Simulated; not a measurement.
# Ti36O71 (charge +2): single-point calculation (part 1 of 2)

System: Ti36O71 (defect cell, 107 atoms in the cell, total charge +2).
Method: DFT, HSE06, PAW, plane waves (unnamed code).

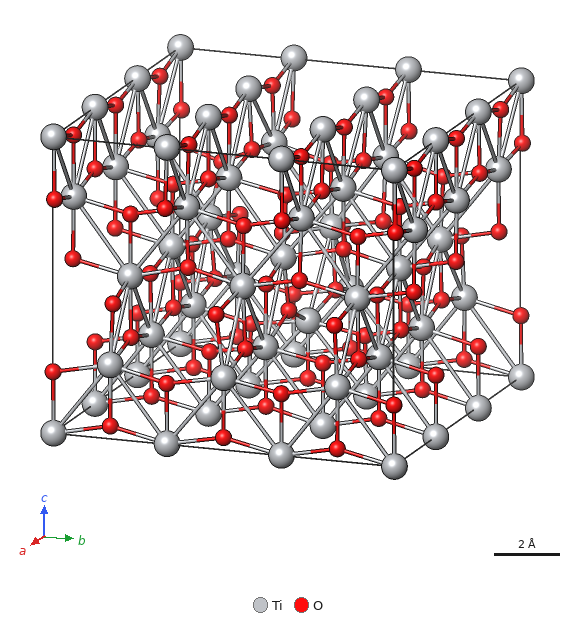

Figure 1. The input geometry (ball-and-stick view of the cell of the calculation, seen slightly off an axis). An atom can appear more than once, as a periodic image.

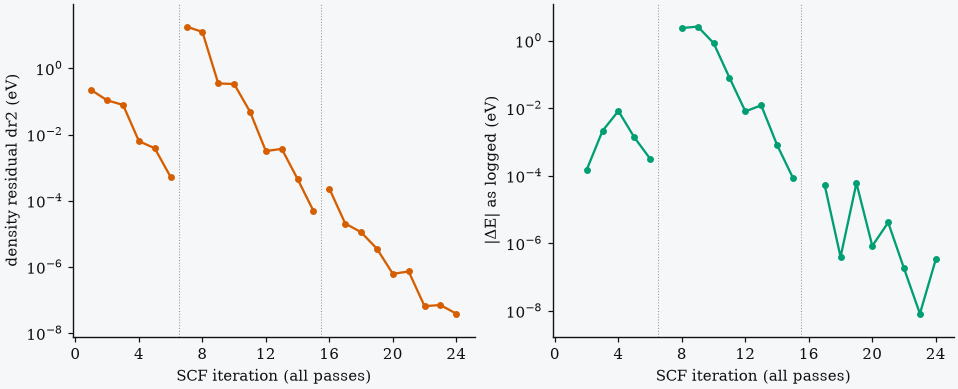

Figure 2. Convergence of the self-consistent field: density residual dr2 and size of the energy change against the SCF iteration. The run starts with a semilocal functional; after that each stretch between dotted lines is one SCF of the hybrid functional between two exact rebuilds of the exchange operator by the outer loop. Early passes are stopped at a loose threshold. The passes take 6, 9 and 9 iterations.

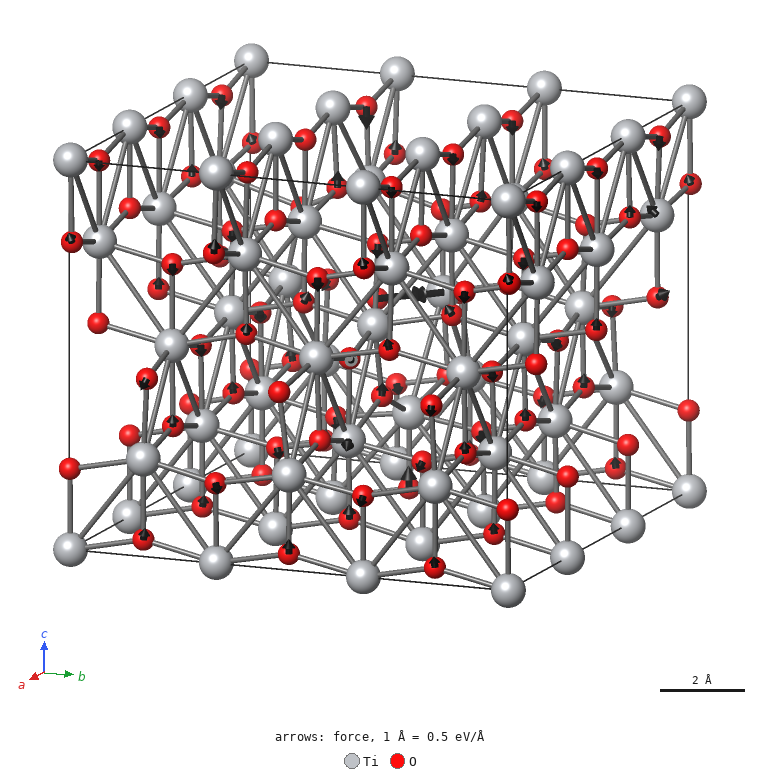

Figure 3. Forces on the atoms as black arrows (ball-and-stick view of the cell of the calculation, seen slightly off an axis); the smallest are left out. The largest act on O91 (0.66 eV/Å); Ti29 (0.43 eV/Å); O58, O82 (0.28 eV/Å); O67 (0.21 eV/Å), among others. Atoms are counted from 1 in the order of the input and aren't labelled in the picture. 

The input and output of the run follow.

The input:
```yaml
crystal:
  lattice:
    - [11.311282, 0.000005, -0.000027]
    - [0.000005, 11.311282, -0.000027]
    - [-0.000023, -0.000023, 9.548388]
  atoms:
    - { symbol: Ti, position: [0.998374, 0.002136, 0.000070] }
    - { symbol: Ti, position: [0.993721, 0.333212, 0.000320] }
    - { symbol: Ti, position: [0.996440, 0.670146, 0.999773] }
    - { symbol: Ti, position: [0.334022, 0.001026, 0.996265] }
    - { symbol: Ti, position: [0.338055, 0.328569, 0.999810] }
    - { symbol: Ti, position: [0.333344, 0.672678, 0.999458] }
    - { symbol: Ti, position: [0.666573, 0.000069, 0.999846] }
    - { symbol: Ti, position: [0.665463, 0.332692, 0.003413] }
    - { symbol: Ti, position: [0.664356, 0.668241, 0.999573] }
    - { symbol: Ti, position: [0.001386, 0.169463, 0.250296] }
    - { symbol: Ti, position: [0.001338, 0.502539, 0.244075] }
    - { symbol: Ti, position: [0.999864, 0.835563, 0.249826] }
    - { symbol: Ti, position: [0.335227, 0.165178, 0.250289] }
    - { symbol: Ti, position: [0.326351, 0.498535, 0.232659] }
    - { symbol: Ti, position: [0.335399, 0.834733, 0.249475] }
    - { symbol: Ti, position: [0.667685, 0.165936, 0.251303] }
    - { symbol: Ti, position: [0.670659, 0.501577, 0.248419] }
    - { symbol: Ti, position: [0.666869, 0.834014, 0.251084] }
    - { symbol: Ti, position: [0.165133, 0.996913, 0.751191] }
    - { symbol: Ti, position: [0.167786, 0.339996, 0.767384] }
    - { symbol: Ti, position: [0.164206, 0.665799, 0.755511] }
    - { symbol: Ti, position: [0.500756, 0.998892, 0.748301] }
    - { symbol: Ti, position: [0.501260, 0.331417, 0.749273] }
    - { symbol: Ti, position: [0.497148, 0.665265, 0.749304] }
    - { symbol: Ti, position: [0.832640, 0.999696, 0.748550] }
    - { symbol: Ti, position: [0.831674, 0.331060, 0.750133] }
    - { symbol: Ti, position: [0.831059, 0.666912, 0.749838] }
    - { symbol: Ti, position: [0.169705, 0.151156, 0.494854] }
    - { symbol: Ti, position: [0.159582, 0.506768, 0.500131] }
    - { symbol: Ti, position: [0.168564, 0.827518, 0.496168] }
    - { symbol: Ti, position: [0.502040, 0.164528, 0.499829] }
    - { symbol: Ti, position: [0.515544, 0.496887, 0.504703] }
    - { symbol: Ti, position: [0.500253, 0.831326, 0.500200] }
    - { symbol: Ti, position: [0.835249, 0.166304, 0.499336] }
    - { symbol: Ti, position: [0.839098, 0.498024, 0.503852] }
    - { symbol: Ti, position: [0.834220, 0.832366, 0.499712] }
    - { symbol: O, position: [0.001358, 0.001688, 0.208039] }
    - { symbol: O, position: [0.003848, 0.335720, 0.206770] }
    - { symbol: O, position: [0.993960, 0.668777, 0.206748] }
    - { symbol: O, position: [0.333684, 0.000611, 0.204134] }
    - { symbol: O, position: [0.329009, 0.332336, 0.204732] }
    - { symbol: O, position: [0.337528, 0.669401, 0.204685] }
    - { symbol: O, position: [0.666286, 0.000279, 0.207689] }
    - { symbol: O, position: [0.662318, 0.335080, 0.211111] }
    - { symbol: O, position: [0.660380, 0.666389, 0.209323] }
    - { symbol: O, position: [0.003387, 0.178552, 0.458082] }
    - { symbol: O, position: [0.999217, 0.478945, 0.454603] }
    - { symbol: O, position: [0.002119, 0.827717, 0.457835] }
    - { symbol: O, position: [0.335058, 0.161300, 0.456033] }
    - { symbol: O, position: [0.333994, 0.840491, 0.455226] }
    - { symbol: O, position: [0.668082, 0.162780, 0.457155] }
    - { symbol: O, position: [0.668885, 0.503186, 0.459761] }
    - { symbol: O, position: [0.666956, 0.827652, 0.459255] }
    - { symbol: O, position: [0.997669, 0.168174, 0.042709] }
    - { symbol: O, position: [0.000509, 0.501535, 0.041814] }
    - { symbol: O, position: [0.001107, 0.835524, 0.041833] }
    - { symbol: O, position: [0.334650, 0.166193, 0.039523] }
    - { symbol: O, position: [0.332795, 0.500299, 0.040335] }
    - { symbol: O, position: [0.329915, 0.835437, 0.038539] }
    - { symbol: O, position: [0.668181, 0.166967, 0.043437] }
    - { symbol: O, position: [0.663533, 0.500896, 0.045826] }
    - { symbol: O, position: [0.667678, 0.833263, 0.043387] }
    - { symbol: O, position: [0.000228, 0.005884, 0.790300] }
    - { symbol: O, position: [0.997197, 0.328897, 0.794899] }
    - { symbol: O, position: [0.997934, 0.672218, 0.792726] }
    - { symbol: O, position: [0.331634, 0.004001, 0.788475] }
    - { symbol: O, position: [0.334180, 0.337042, 0.794843] }
    - { symbol: O, position: [0.330940, 0.662635, 0.792853] }
    - { symbol: O, position: [0.666409, 0.000193, 0.791954] }
    - { symbol: O, position: [0.665956, 0.332842, 0.795455] }
    - { symbol: O, position: [0.664935, 0.664937, 0.791566] }
    - { symbol: O, position: [0.168111, 0.166404, 0.289669] }
    - { symbol: O, position: [0.168271, 0.520425, 0.291323] }
    - { symbol: O, position: [0.167245, 0.830799, 0.292006] }
    - { symbol: O, position: [0.500759, 0.168361, 0.291899] }
    - { symbol: O, position: [0.479755, 0.499020, 0.314042] }
    - { symbol: O, position: [0.500647, 0.835393, 0.292461] }
    - { symbol: O, position: [0.834998, 0.168499, 0.292635] }
    - { symbol: O, position: [0.831814, 0.502606, 0.290703] }
    - { symbol: O, position: [0.833434, 0.835963, 0.293139] }
    - { symbol: O, position: [0.165814, 0.003746, 0.953643] }
    - { symbol: O, position: [0.166265, 0.333868, 0.959511] }
    - { symbol: O, position: [0.165148, 0.666382, 0.957768] }
    - { symbol: O, position: [0.499731, 0.998491, 0.956185] }
    - { symbol: O, position: [0.500432, 0.332423, 0.960106] }
    - { symbol: O, position: [0.498485, 0.669053, 0.956955] }
    - { symbol: O, position: [0.833403, 0.999062, 0.956295] }
    - { symbol: O, position: [0.831151, 0.336716, 0.961043] }
    - { symbol: O, position: [0.831168, 0.666026, 0.957692] }
    - { symbol: O, position: [0.163349, 0.997854, 0.539552] }
    - { symbol: O, position: [0.265981, 0.400307, 0.499288] }
    - { symbol: O, position: [0.187425, 0.667310, 0.545043] }
    - { symbol: O, position: [0.503797, 0.998491, 0.542441] }
    - { symbol: O, position: [0.505384, 0.331530, 0.543609] }
    - { symbol: O, position: [0.488347, 0.663234, 0.541581] }
    - { symbol: O, position: [0.838922, 0.999629, 0.540368] }
    - { symbol: O, position: [0.825911, 0.332534, 0.544423] }
    - { symbol: O, position: [0.838841, 0.664484, 0.541716] }
    - { symbol: O, position: [0.167600, 0.186063, 0.686112] }
    - { symbol: O, position: [0.146690, 0.498054, 0.708472] }
    - { symbol: O, position: [0.164082, 0.835020, 0.708704] }
    - { symbol: O, position: [0.498305, 0.165788, 0.707716] }
    - { symbol: O, position: [0.499885, 0.498432, 0.709905] }
    - { symbol: O, position: [0.498139, 0.831569, 0.707009] }
    - { symbol: O, position: [0.831335, 0.165889, 0.707196] }
    - { symbol: O, position: [0.835913, 0.499309, 0.707589] }
    - { symbol: O, position: [0.830738, 0.833111, 0.706476] }
  symmetry: { detect: false }
kpoints:
  mp_grid: { grid: [1, 1, 1], shift: [0.25, 0.25, 0.25] }
hamiltonian:
  xc: hse06
total_charge: 2
scf:
  occupations: { method: fermi_dirac, width: 0.01 }
output:
  forces: true
  eigenvalues: true
  populations: true
  charged_corrections: { epsilon: 40 }
  eigenstates: { kpoints: [[0.25, 0.25, 0.25]], e_range: [-6.0, 6.0], localisation: true }
  write_density: true
  write_potential: true
  elf: true
  volumetric_format: npy
```

Run as:
```bash
dft run in.yaml --threads 4 --pin off --max-ram 61750MiB --runs-dir r --events-out ev --progress --plain --backend cuda --devices 0, --max-vram 37GiB
```

The program's output:
```
Pseudopotentials: kind: paw
Functional definition: HSE06
  parameter a = 0.25
  parameter omega = 0.11/bohr
  exchange = pbe_x - a*pbe_x_sr(omega) + a*exact_x_sr(omega)
  correlation = pbe_c
Crystal: 107 atoms, lattice volume = 1221.669 Å³
Basis set: ecut = 420 eV, 23803 PW (Γ), exchange–correlation on 160×160×128 points (8 copies of the dense FFT grid, shifted against one another)
Bands: 535, of which v1, the nominal top of the filled ones, is band 428 counted from 1 (427 counted from 0)
Symmetry: 1 space group operations
k-points: 1
Non-local potential: Ti, projectors of the file, l = 0: 3, l = 1: 2, l = 2: 3, l = 3: 1
Non-local potential: O, projectors of the file, l = 0: 2, l = 1: 2, l = 2: 1
PAW form: soft (Blöchl's): semilocal exchange-correlation on the pseudo side does not see the compensation charge
PAW frozen core: Ti, regenerated for the run's functional, and the local potential with it (the file was generated under x = pbe(κ = 0.804, μ = 0.2195149727645171), c = pbe(β = 0.06672455060314922))
PAW frozen core: O, regenerated for the run's functional, and the local potential with it (the file was generated under x = pbe(κ = 0.804, μ = 0.2195149727645171), c = pbe(β = 0.06672455060314922))
PAW one-centre angular grid: Ti, 590 points (default); XC on 64 Gauss nodes
PAW one-centre angular grid: O, 110 points (default); XC on 96 Gauss nodes
Initial density: superposition of atomic densities (neutral atoms scaled as one to the charged cell's electrons: chi_scale 0, normalization atom), corrected by the library's trained network
Initial wavefunctions: pseudopotential atomic-orbital guess
Functional: x = pbe(κ = 0.804, μ = 0.2195149727645171), c = pbe(β = 0.06672455060314922), warm-up for x = pbe(κ = 0.804, μ = 0.2195149727645171) + 0.25 (exact − pbe) at short range (hse, ω = 0.20786987370883472 Å⁻¹), c = pbe(β = 0.06672455060314922); HSE06 as pw.x's `hse` composes it (authors' and Libxc's form: `xc: wpbeh`)
SCF iter   1: F=—  HF=-130443.617470 eV  |F-HF|=—  |Δ(HF+E_count)|=         —  Δρ=5.19e-3  dr2=2.20e-1  ethr=1.77e-3  ⟨swp⟩=5.0  Hψ=2207  notcnv=0
preconditioner: auto → none  [insulator: Δε(μ)=2.445 eV  Ē_g=9.670 eV  σ=0.010 eV  W_gap=1.00  n_scr=346 (ndim 8)  ℏωp=25.3 eV  f_vac=0.100  D(μ)=0.00/eV (n_scr^D=0)]
SCF iter   2: F=—  HF=-130443.617320 eV  |F-HF|=—  |Δ(HF+E_count)|=   1.50e-4  Δρ=2.85e-3  dr2=1.08e-1  ethr=2.57e-5  ⟨swp⟩=8.0  Hψ=1806  notcnv=0
SCF iter   3: F=—  HF=-130443.619460 eV  |F-HF|=—  |Δ(HF+E_count)|=   2.14e-3  Δρ=2.22e-3  dr2=7.86e-2  ethr=1.27e-5  ⟨swp⟩=7.0  Hψ=1774  notcnv=0
iter 4 solved again at ethr=7.89e-7 eV; its pass at ethr=9.19e-6 eV (dr2=6.76e-3 eV) is discarded
SCF iter   4: F=—  HF=-130443.611147 eV  |F-HF|=—  |Δ(HF+E_count)|=   8.31e-3  Δρ=8.45e-4  dr2=6.33e-3  ethr=7.89e-7  ⟨swp⟩=10.0  Hψ=2594  notcnv=0  defer=1
SCF iter   5: F=—  HF=-130443.612524 eV  |F-HF|=—  |Δ(HF+E_count)|=   1.38e-3  Δρ=5.33e-4  dr2=3.83e-3  ethr=7.40e-7  ⟨swp⟩=8.0  Hψ=1611  notcnv=0  defer=1
SCF iter   6: F=-130443.612633 eV  HF=-130443.612842 eV  |F-HF|=2.09e-4  |Δ(HF+E_count)|=   3.19e-4  Δρ=2.19e-4  dr2=5.20e-4  ethr=4.48e-7  ⟨swp⟩=18.0  Hψ=1231  notcnv=0  defer=1
SCF 1 stopped early in 6 iterations: F = -130443.612633 eV  dr2 = 5.20e-4
  greatest PAW one-centre occupation: 0.999 electrons in one spin orbital (limit 2), on the Ti atom at site 7 (counted from 0), in its partial waves of l = 0
Initial density: handed on by an earlier stage of this run
Initial wavefunctions: those handed on with the density
Functional: x = pbe(κ = 0.804, μ = 0.2195149727645171) + 0.25 (exact − pbe) at short range (hse, ω = 0.20786987370883472 Å⁻¹), c = pbe(β = 0.06672455060314922); HSE06 as pw.x's `hse` composes it (authors' and Libxc's form: `xc: wpbeh`)
Exchange kernel: α = 0.2500, screened, ω = 0.2079 Å⁻¹, Wigner–Seitz truncation, v(0) = 932.1254 eV·Å³, q-mesh 1×1×1, nearest image of the exchange supercell L = 9.55 Å, pair-density grid 60×60×48, without the augmentation charges, whose exchange is taken in its separable form (sized by the pseudopotential files, 80×80×64 at the most), smooth part of the exchange summed in real space on grids 56×64
Frozen-core exchange: fock
SCF iter   1: F=—  HF=-130421.546861 eV  |F-HF|=—  |Δ(HF+E_count)|=         —  Δρ=3.29e-2  dr2=1.83e1  ethr=6.07e-7  ⟨swp⟩=7.0  Hψ=2995  notcnv=0
preconditioner: auto → none  [insulator: Δε(μ)=4.750 eV  Ē_g=12.679 eV  σ=0.010 eV  W_gap=1.00  n_scr=346 (ndim 8)  ℏωp=25.3 eV  f_vac=0.103  D(μ)=0.00/eV (n_scr^D=0)]
SCF iter   2: F=—  HF=-130419.181520 eV  |F-HF|=—  |Δ(HF+E_count)|=    2.37e0  Δρ=3.25e-2  dr2=1.26e1  ethr=6.07e-7  ⟨swp⟩=6.0  Hψ=2891  notcnv=0
SCF iter   3: F=—  HF=-130416.561360 eV  |F-HF|=—  |Δ(HF+E_count)|=    2.62e0  Δρ=4.63e-3  dr2=3.50e-1  ethr=6.07e-7  ⟨swp⟩=6.0  Hψ=2575  notcnv=0
SCF iter   4: F=—  HF=-130417.410603 eV  |F-HF|=—  |Δ(HF+E_count)|=   8.49e-1  Δρ=4.48e-3  dr2=3.37e-1  ethr=6.07e-7  ⟨swp⟩=6.0  Hψ=2464  notcnv=0
SCF iter   5: F=—  HF=-130417.330588 eV  |F-HF|=—  |Δ(HF+E_count)|=   8.00e-2  Δρ=1.54e-3  dr2=4.91e-2  ethr=6.07e-7  ⟨swp⟩=6.0  Hψ=2368  notcnv=0
SCF iter   6: F=—  HF=-130417.322509 eV  |F-HF|=—  |Δ(HF+E_count)|=   8.08e-3  Δρ=6.37e-4  dr2=3.16e-3  ethr=6.07e-7  ⟨swp⟩=6.0  Hψ=1786  notcnv=0
SCF iter   7: F=—  HF=-130417.334683 eV  |F-HF|=—  |Δ(HF+E_count)|=   1.22e-2  Δρ=4.82e-4  dr2=3.70e-3  ethr=2.50e-7  ⟨swp⟩=6.0  Hψ=2020  notcnv=0
SCF iter   8: F=—  HF=-130417.333867 eV  |F-HF|=—  |Δ(HF+E_count)|=   8.16e-4  Δρ=1.38e-4  dr2=4.51e-4  ethr=2.50e-7  ⟨swp⟩=5.0  Hψ=1502  notcnv=0
SCF iter   9: F=-130417.333768 eV  HF=-130417.333781 eV  |F-HF|=1.30e-5  |Δ(HF+E_count)|=   8.66e-5  Δρ=4.31e-5  dr2=4.90e-5  ethr=4.89e-8  ⟨swp⟩=4.0  Hψ=1018  notcnv=0
SCF 2 stopped early in 9 iterations: F = -130417.333768 eV  dr2 = 4.90e-5
  Residual-converged pass: ⟨swp⟩=4.0  Hψ=1604  notcnv=0  max |occ|·‖R‖ = 4.0e-6 eV (tolerance 6.7e-6 eV)  dr2=4.54e-5  dr2_onsite=2.81e-6  max |Δocc| = 0.0e0
  greatest PAW one-centre occupation: 1.000 electrons in one spin orbital (limit 2), on the Ti atom at site 7 (counted from 0), in its partial waves of l = 0
hybrid outer 1: dexx = +9.542e-1 eV, tail = 1.49e-3 eV
```

Time and hardware: the HSE06 single point behind this (107 atoms in its input) needed 94 s of wall time on one NVIDIA H100 GPU, with 4 threads of AMD EPYC 7R13. The host was shared with other jobs. The unnamed code was a development build.
